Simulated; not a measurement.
# CrGe2As4 monolayer in a perpendicular field, part 3 of 3

Aim: how the CrGe2As4 monolayer screens a field along its normal, and what the field does to its bands. A positive field points along +c.

Plane-wave DFT, PBE-D3(BJ), built-in PAW.

So far. Step 3 (Atoms held, field 0): The work function of the upper face is 4.78 eV. Step 4 (Atoms held, field 0.1 V/Å): The dipole is 0.0786 e·Å.

### 5. Single point, field -0.1 V/Å

Contents of input.yaml:

```yaml
crystal:
  lattice:
    - [3.6700855904, 0.0, 0.0]
    - [-1.8350427952, 3.1783873553, 0.0]
    - [0.0, 0.0, 27.9587442024]
  atoms:
    - { symbol: As, position: [0.0, 0.0, 0.32190287], spin: -0.01 }
    - { symbol: Ge, position: [0.3333333333, 0.6666666667, 0.3641099973], spin: 0.01 }
    - { symbol: As, position: [0.3333333333, 0.6666666667, 0.451531141], spin: -0.11 }
    - { symbol: Cr, position: [0.0, 0.0, 0.5], spin: 2.06 }
    - { symbol: As, position: [0.3333333333, 0.6666666667, 0.548468859], spin: -0.11 }
    - { symbol: Ge, position: [0.3333333333, 0.6666666667, 0.6358900027], spin: 0.01 }
    - { symbol: As, position: [0.0, 0.0, 0.67809713], spin: -0.01 }
magnetization:
  spin_polarized: true
kpoints:
  mp_grid: { grid: [12, 12, 1] }
  band_path:
    path: [[0, 0, 0], [0.5, 0, 0], [0.33333333, 0.33333333, 0], [0, 0, 0]]
    npoints: 16
hamiltonian:
  xc: pbe
  dispersion: d3bj
scf:
  occupations: { method: fermi_dirac, width: 0.02585 }
  convergence: { dr2_threshold: 1.0e-10 }
efield:
  axis: 3
  dipole_correction: true
  ramp_position: 0.97
  ramp_width: 0.06
  amplitude: -0.1
output:
  write_potential: true
  write_density: true
  volumetric_format: npy
```

The run is started by

```console
$ dft run input.yaml --threads 4 --pin off --max-ram 6144MiB --backend cpu --events-out ev --progress --plain --runs-dir out
```

Numbers of over 12 decimals in the logs are rounded to 6 here.

Output:

```text
[...]
Crystal: 7 atoms, lattice volume = 326.137 Å³
Basis set: ecut = 420 eV, 6357 PW (Γ)
Bands: 63, of which v1, the nominal top of the filled ones, is band 51 counted from 1 (50 counted from 0)
Symmetry: 6 space group operations
k-points: 19 of 144 (time reversal used)
[...]
Starting moments: Σ|m| = 2.32 μB on 7 of 7 sites
[...]
k-point 0 ↑: bands = [... 47 lower, 1.4511, 1.4511, 1.4866, 1.4866, 3.5395, 3.8052, 4.1002, 4.1002, ... 8 higher]
  k-point 1 ↑: bands = [... 47 lower, 0.9460, 1.1168, 1.2551, 1.2943, 3.5638, 3.8669, 3.9559, 4.1237, ... 8 higher]
  k-point 2 ↑: bands = [... 47 lower, 0.7970, 0.8177, 0.8733, 1.0752, 2.8303, 3.2594, 3.5376, 4.1356, ... 8 higher]
  k-point 18 ↓: bands = [... 47 lower, -0.5446, 0.0767, 0.7201, 2.6026, 2.8836, 3.3063, 3.3952, 3.5979, ... 8 higher]
[key lines of the parts left out:]
SCF converged after 20 iterations
Magnetization: 1.9635 μB (51.9818 up, 50.0182 down)
Free energy (F): -31394.505690 eV
Fermi energy:    1.837463 eV
Dipole field:    D = -0.043585 V/Å  (p = -0.078556 e·Å, saw-weighted, corrected)
```

It took 48 s on 4 threads of Intel Xeon Platinum 8375C at 2.90GHz (Ice Lake), shared host; peak memory 1.5 GiB; 3.1 min of CPU time.

The dipole is -0.0786 e·Å.

### 6. Response, atoms held

This step: plane-wave DFT, PBE-D3(BJ), built-in PAW; response to a field along the normal, atoms held.

The dipoles give the slope, and the difference of two potentials shows where the field is screened.

This step gave:

* equivalent conductor thickness p/(ε₀AE): 12.19 Å
* distance between the outer atoms: 9.959 Å

Table of dipole of the cell by applied field:

| applied field (V/Å) | dipole of the cell (e·Å) |
| --- | --- |
| -0.1000 | -0.0786 |
| 0.0000 | 0 |
| 0.1000 | 0.0786 |

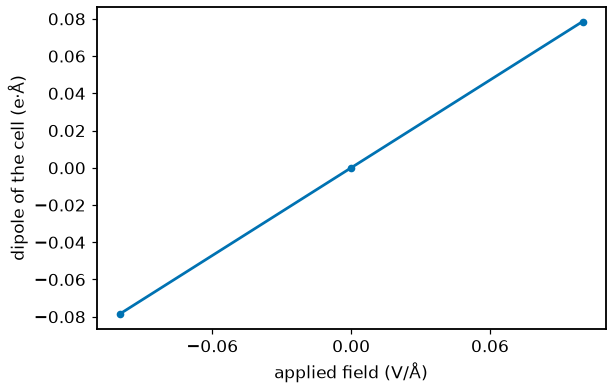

Dipole of the cell against applied field.

The total moment stays at 1.96 μB for applied field from -0.1 to 0.1 V/Å.

Local field over the applied field, running mean. From the potentials at -0.1 and 0.1 V/Å; running mean over 2.5 Å. The local field over applied field by z:

| z (Å) | local field over applied field |
| --- | --- |
| 5 | 0.993 |
| 6 | 0.952 |
| 7 | 0.761 |
| 8 | 0.413 |
| 9 | 0.106 |
| 10 | 0.0322 |
| 11 | 0.0479 |
| 12 | 0.0425 |
| 13 | 0.0324 |
| 14 | 0.0149 |
| 15 | 0.0326 |
| 16 | 0.0440 |
| 17 | 0.0465 |
| 18 | 0.0326 |
| 19 | 0.115 |
| 20 | 0.428 |
| 21 | 0.773 |
| 22 | 0.955 |
| 23 | 0.994 |

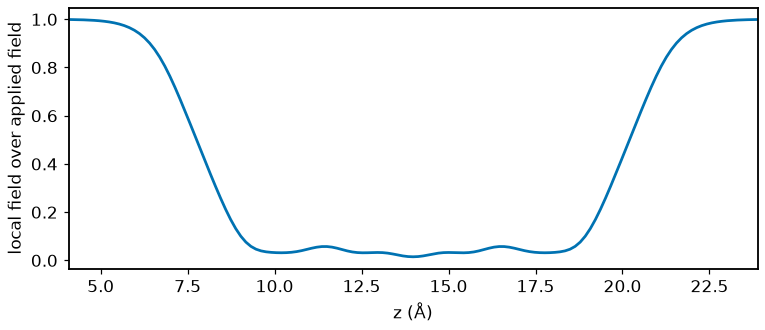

Local field over applied field against z.

The induced electron density oscillates, so the rows of the table below give means over windows of 2 Å about each position, cut where the curve ends. Its maxima inside the range that stand out by 2 % of the span (Å: e/Å³ per V/Å): 7.9: 0.00354, 11.1: 4.8e-4, 12.5: 7.8e-4, 14.4: 7.9e-4, 16.2: 3.0e-4, 17.6: 0.00115. Its minima: 10.3: -0.00115, 11.8: -3.0e-4, 13.5: -7.9e-4, 15.4: -7.8e-4, 16.9: -4.8e-4, 20.1: -0.00354.

Electrons, planar mean, per unit field. Induced electron density against z; means over each step:

| z (Å) | induced electron density (e/Å³ per V/Å) |
| --- | --- |
| 6 | 3.9e-4 |
| 8 | 0.00225 |
| 10 | -1.0e-4 |
| 12 | 2.6e-4 |
| 14 | -2.3e-6 |
| 16 | -2.6e-4 |
| 18 | 9.5e-5 |
| 20 | -0.00226 |
| 22 | -3.6e-4 |

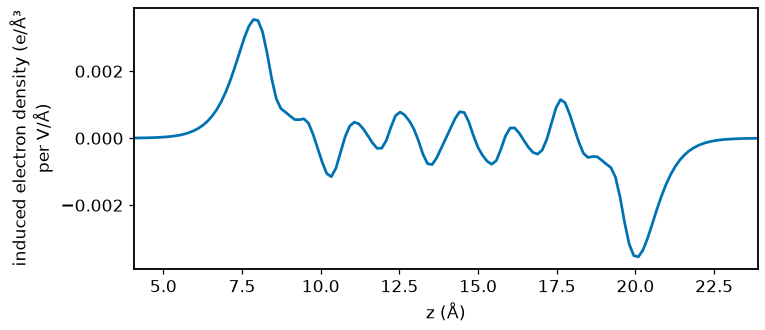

Induced electron density against z.

By hand: between -0.1 and 0.1 V/Å the dipole changes by 0.1571 e·Å, a slope of 0.7856 e·Å²/V. A perfect conductor of thickness t has p = ε₀AEt, so t = 180.95 × 0.7856 / 11.665 = 12.19 Å (e/ε₀ = 180.95 V·Å, A in Å²).

The induced dipole is that of a conductor 12.19 Å thick.

### 7. Summary of results

```json
{
 "gap without field": "none",
 "work function, upper face": "4.78 eV",
 "equivalent conductor thickness, atoms held": "12.2 Å"
}
```

**Reading.** The induced dipole equals that of a perfect conductor 12.19 Å thick, while the outer atoms lie 9.96 Å apart. There is no gap over 0.03 eV, with or without the field. For an open d or f shell that can be the fault of a semilocal functional without a Hubbard term. The magnetic order is the one reached from the typed start; other orders were not compared. Spin-orbit coupling is left out. The outer anions sit over the metal atoms, one of several polytypes of such layers and not the lowest for every compound.

[Logs are printed without paths, hosts, clocks, repeated set-up lines and the standing remarks that a program may print on its own settings, such as how far it seeks lower states.]

[Hosts, paths, dates, database ids (printed as entryN), source tags and the programs' standing remarks are cut or masked in the printed files.]

[Maps of the electrostatic potential energy from the program leave out the sawtooth potential of an applied field or a dipole correction, so their vacuum need not be flat; planar profiles and work functions include it.]
